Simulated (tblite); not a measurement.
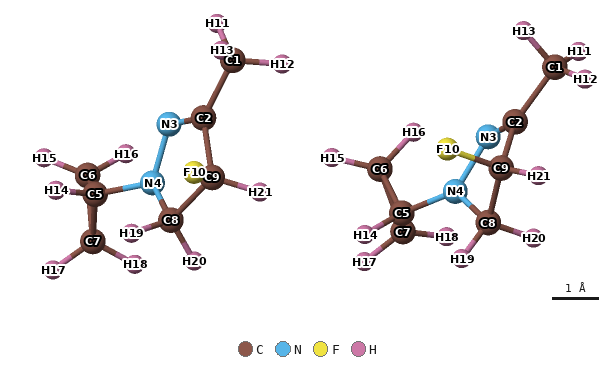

Two geometries of C7H11FN2, drawn at one scale. One is the start of a relaxation, the other its converged end. A ball-and-stick model, seen from a free direction.

Method: GFN2-xTB geometry optimisation, gas phase in tblite. 

Question: Which of the two is the end point?

Answer: The left one is the relaxed one. After 176 geometry steps the energy has fallen by 1.244 eV. The largest move after the best rigid fit is that of H11, 1.45 Å. By element the largest moves are H 1.45 Å, F 1.40 Å, C 0.58 Å, N 0.43 Å. Some distances before and after: N3–N4 1.413 → 1.352 Å, C6–H16 1.138 → 1.078 Å, C5–H14 1.133 → 1.091 Å, C7–H17 1.121 → 1.079 Å. Among the angles between lasting bonds that change: N3–N4–C5 129.2° → 117.6°, F10–C9–H21 115.1° → 105.5°, C6–C7–H17 110.5° → 119.0°. Among other motions, torsion angles change about C8–C9 by about 50°, C1–C2 by about 35°, C2–C9 by about 30°.
